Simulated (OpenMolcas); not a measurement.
## Excited-state calculation, with input and output: GaCl (part 1 of 3)

System: GaCl, SMILES [Cl][Ga].
Method: CASSCF/def2-TZVP (OpenMolcas 26.06).

The geometry comes from this level: PBE0-D4/def2-TZVP.

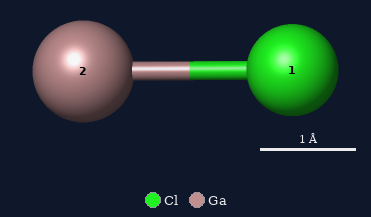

Fig. 1: The structure (ball-and-stick view, seen on its broad side; atoms are numbered from 1 in the order of the input). Sticks mark near contacts.

### Input
```
* ClGa CASSCF

&GATEWAY
  COORD
  2
  bohr
  Cl     0.00000000     0.00000000    -0.04452195
  Ga     0.00000000     0.00000000     4.14258202
  BASIS=def2-TZVP
  GROUP=NoSym
  RICD

&SEWARD

&RASSCF
  FILEORB=$CurrDir/step1.ScfOrb
  SPIN=1
  NACTEL=6 0 0
  INACTIVE=21
  RAS2=5
  CIROOT=3 3 1
  ORBLISTING=Few
```

Run on 1 thread of Intel Xeon @ 2.50GHz (Skylake/Cascade Lake), 12 GiB of memory available, shared host.

Command:
```bash
export MOLCAS_MEM=1860
pymolcas step2.inp > step2.log
```

### The program's output
```
--- Start Module: gateway ---

                                              &GATEWAY

                       available to each process: 1.9 GB of memory, 1 thread

++    Symmetry information:
      ---------------------

                    Character Table for C1

                             E
                    a        1  x, y, xy, Rz, z, xz, Ry, yz, Rx, I
--

++    Basis set information:
      ----------------------

      Basis set label: CL.DEF2-TZVP.........

      Electronic valence basis set:
      ------------------
      Associated Effective Charge  17.000000 au
      Associated Actual Charge     17.000000 au
      Nuclear Model: Point charge

      Shell  nPrim  nBasis  Cartesian Spherical Contaminant
         s      14       5        X
         p       9       5        X
         d       3       2                 X
         f       1       1                 X

      Basis set label: GA.DEF2-TZVP.........

      Electronic valence basis set:
      ------------------
      Associated Effective Charge  31.000000 au
      Associated Actual Charge     31.000000 au
      Nuclear Model: Point charge

      Shell  nPrim  nBasis  Cartesian Spherical Contaminant
         s      17       6        X
         p      12       5        X
         d       8       4                 X
         f       1       1                 X
--

++    Molecular structure info:
      -------------------------

                    ************************************************
                    **** Cartesian Coordinates / bohr, angstrom ****
                    ************************************************

     Center  Label                x              y              z                     x              y              z
        1      CL1              0.000000       0.000000      -0.044522              0.000000       0.000000      -0.023560
        2      GA2              0.000000       0.000000       4.142582              0.000000       0.000000       2.192160
--

            Nuclear Potential Energy            125.86264964 au

--- Stop Module: gateway /rc=_RC_ALL_IS_WELL_ ---
--- Module gateway spent 2 seconds ---

--- Start Module: seward ---

                                              &SEWARD

                       available to each process: 1.9 GB of memory, 1 thread

               SEWARD will generate:
                  Multipole Moment integrals up to order  2
                  Kinetic Energy integrals
                  Nuclear Attraction integrals (point charge)
                  One-Electron Hamiltonian integrals
                  Velocity integrals
                  Orbital angular momentum around (  0.0000   0.0000   2.7333 )
                  Velocity quadrupole around (  0.0000   0.0000   2.7333 )
                  RI decomposed two-electron repulsion integrals stored Cholesky style
                   - acCD auxiliary basis
                   - CD Threshold:   1.00E-04

                   Integrals are discarded if absolute value <: 1.00E-14
                   Integral cutoff threshold is set to       <: 1.00E-16

            Nuclear Potential Energy            125.86264964 au

      Basis set specifications :
      Symmetry species         a
      Basis functions           85

--- Stop Module: seward /rc=_RC_ALL_IS_WELL_ ---
--- Module seward spent 1 second ---

--- Start Module: rasscf ---

                                              &RASSCF

                       available to each process: 1.9 GB of memory, 1 thread

      Header of the ONEINT file:
      --------------------------

      OrdInt status: non-squared

      Cartesian coordinates in angstrom:
      -----------------------------------------------------
      No.  Label        X            Y            Z
      -----------------------------------------------------
       1   CL1        0.00000000   0.00000000  -0.02356000
       2   GA2        0.00000000   0.00000000   2.19216000
      -----------------------------------------------------
      Nuclear repulsion energy =  125.86264964

++    Wave function specifications:
      -----------------------------

      Number of closed shell electrons          42
      Number of electrons in active shells       6
      Max number of holes in RAS1 space          0
      Max nr of electrons in RAS3 space          0
      Number of inactive orbitals               21
      Number of active orbitals                  5
      Number of secondary orbitals              59
      Spin quantum number                      0.0
      State symmetry                             1
--

++    Orbital specifications:
      -----------------------

      Symmetry species                           1
                                                 a
      Frozen orbitals                            0
      Inactive orbitals                         21
      Active orbitals                            5
      RAS1 orbitals                              0
      RAS2 orbitals                              5
      RAS3 orbitals                              0
      Secondary orbitals                        59
      Deleted orbitals                           0
      Number of basis functions                 85
--

++    CI expansion specifications:
      ----------------------------

      Number of CSFs                            50
      Number of spin combinations               55
      Number of determinants                   100
      Number of root(s) required                 3
      Root chosen for geometry opt.              3
      CI roots used                              1     2     3
      weights                                0.333 0.333 0.333
      highest root included in the CI            3
      max. size of the explicit Hamiltonian     50
--

++    Optimization specifications:
      ----------------------------

      RASSCF algorithm: LK RI/DF
      Maximum number of macro iterations       200
      Maximum number of SX iterations          100
      Threshold for RASSCF energy            1.000E-08
      Threshold for max MO rotation          1.000E-01
      Threshold for max BLB element          1.000E-04
      Level shift parameter                  5.000E-01
      Make Quasi-Newton update
--

      The MO-coefficients are taken from the file:
      step1.ScfOrb
      Title: SCF orbitals

      Total molecular charge    0.00

      ************************************************************************************************************************
      *                                            Wave function control section                                             *
      ************************************************************************************************************************

                                         RASSCF iterations: Energy and convergence statistics
                                         ----------------------------------------------------

          iter iter root      energy       change     param      element    value   shift minimum  type update hh:mm:ss
 Nr of preliminary CI iterations:   1
      Total energies have been shifted. Add                -2000.00 au
        1   1    8    0  -382.70274763    0.00E+00  -3.12E-02   24  33 1 -2.19E-02*  0.28   0.00    SX    NO    0:00:00
        2   1    6    0  -382.70756314   -4.82E-03*  2.20E-02   12  78 1 -9.17E-03*  0.28   0.00    SX    NO    0:00:00
        3   1    7    0  -382.70879923   -1.24E-03* -1.66E-02   12  78 1  5.95E-03*  0.28   0.00    SX    NO    0:00:00
        4   1    7    0  -382.70930858   -5.09E-04*  1.19E-02   21  24 1 -3.99E-03*  0.29   0.00    SX    NO    0:00:00
        5   1    6    0  -382.70956110   -2.53E-04*  3.07E-02   21  24 1 -3.42E-03*  0.29   2.50    QN   YES    0:00:00
        6   1    6    0  -382.70985918   -2.98E-04* -6.58E-03   24  33 1  1.64E-03*  0.29   1.08    QN   YES    0:00:00
        7   1    6    0  -382.70988538   -2.62E-05* -8.21E-03   24  27 1  1.16E-03*  0.29   2.28    LS   YES    0:00:00
        8   1    6    0  -382.70989490   -9.52E-06* -3.10E-03   13  79 1 -2.44E-03*  0.29   0.87    QN   YES    0:00:00
        9   1    6    0  -382.70991047   -1.56E-05* -3.23E-03   13  79 1 -8.25E-04*  0.29   2.05    LS   YES    0:00:00
       10   1    6    0  -382.70991605   -5.58E-06* -2.56E-03   12  78 1 -8.56E-04*  0.29   1.01    QN   YES    0:00:00
       11   1    5    0  -382.70991985   -3.80E-06* -2.95E-03   24  30 1 -4.03E-04*  0.29   2.16    LS   YES    0:00:00
       12   1    5    0  -382.70992139   -1.54E-06*  6.83E-04    8  84 1 -5.13E-04*  0.29   1.01    QN   YES    0:00:00
       13   1    5    0  -382.70992180   -4.15E-07* -2.91E-04   21  27 1  8.88E-05   0.29   1.17    QN   YES    0:00:00
       14   1    5    0  -382.70992183   -2.71E-08* -1.33E-04   21  27 1  3.31E-05   0.29   1.27    QN   YES    0:00:00
       15   1    4    0  -382.70992184   -4.29E-09  -5.51E-05   24  30 1  8.83E-06   0.29   1.15    QN   YES    0:00:00
      Convergence after 15 iterations
       16   1    4    0  -382.70992184   -5.20E-10  -5.51E-05   21  33 1  3.34E-06   0.29   1.15    QN   YES    0:00:00

      ************************************************************************************************************************
                                                      Wave function printout:
                       occupation of active orbitals, and spin coupling of open shells (u,d: Spin up or down)
      ************************************************************************************************************************

      Note: transformation to natural orbitals
      has been made, which may change the order of the CSFs.

      printout of CI-coefficients larger than  0.05 for root  1
      energy=   -2382.835581
      conf/sym  11111     Coeff  Weight
             1  22200  -0.99237 0.98480
             3  22020   0.07267 0.00528
             6  22002   0.07267 0.00528

      printout of CI-coefficients larger than  0.05 for root  2
      energy=   -2382.647092
      conf/sym  11111     Coeff  Weight
             2  22ud0   0.07196 0.00518
             4  22u0d   0.99664 0.99330

      printout of CI-coefficients larger than  0.05 for root  3
      energy=   -2382.647092
      conf/sym  11111     Coeff  Weight
             2  22ud0   0.99664 0.99330
             4  22u0d  -0.07196 0.00518

      Natural orbitals and occupation numbers for root  1
      sym 1:   1.997569   1.997569   1.978866   0.012998   0.012998

      Natural orbitals and occupation numbers for root  2
      sym 1:   1.999101   1.999650   1.000000   0.000991   1.000258

      Natural orbitals and occupation numbers for root  3
      sym 1:   1.999650   1.999101   1.000000   1.000258   0.000991

      ************************************************************************************************************************
      *                                                    Final results                                                     *
      ************************************************************************************************************************

++    Final optimization conditions:
      ------------------------------

      Average CI energy                           -2382.70992184
      RASSCF energy for state  3                  -2382.64709240
      Super-CI energy                                -0.00000000
      RASSCF energy change                           -0.00000000
      Max change in MO coefficients              -2.970E-05
      Max non-diagonal density matrix element    -5.514E-05
      Maximum BLB matrix element                  3.339E-06
      (orbital pair  21,  33 in symmetry   1)
      Norm of electronic gradient            7.187E-02
--

      Final state energy(ies):
      ------------------------

::    RASSCF root number  1 Total energy:  -2382.83558072
::    RASSCF root number  2 Total energy:  -2382.64709240
::    RASSCF root number  3 Total energy:  -2382.64709240

++    Molecular orbitals:
      -------------------

      Pseudonatural active orbitals and approximate occupation numbers

      Molecular orbitals for symmetry species 1: a

      Orbital                 1         2         3         4         5         6         7         8         9        10
      Energy          -378.8581 -104.8418  -48.2085  -42.5354  -42.5354  -42.5341  -10.5690   -8.0354   -8.0340   -8.0340
      Occ. No.           2.0000    2.0000    2.0000    2.0000    2.0000    2.0000    2.0000    2.0000    2.0000    2.0000
```

The OpenMolcas run behind this (2 atoms in its input) took 11 s of wall time on one thread of Intel Xeon Platinum 8259CL (Skylake/Cascade Lake). The machine was shared with other jobs, which can slow a run.
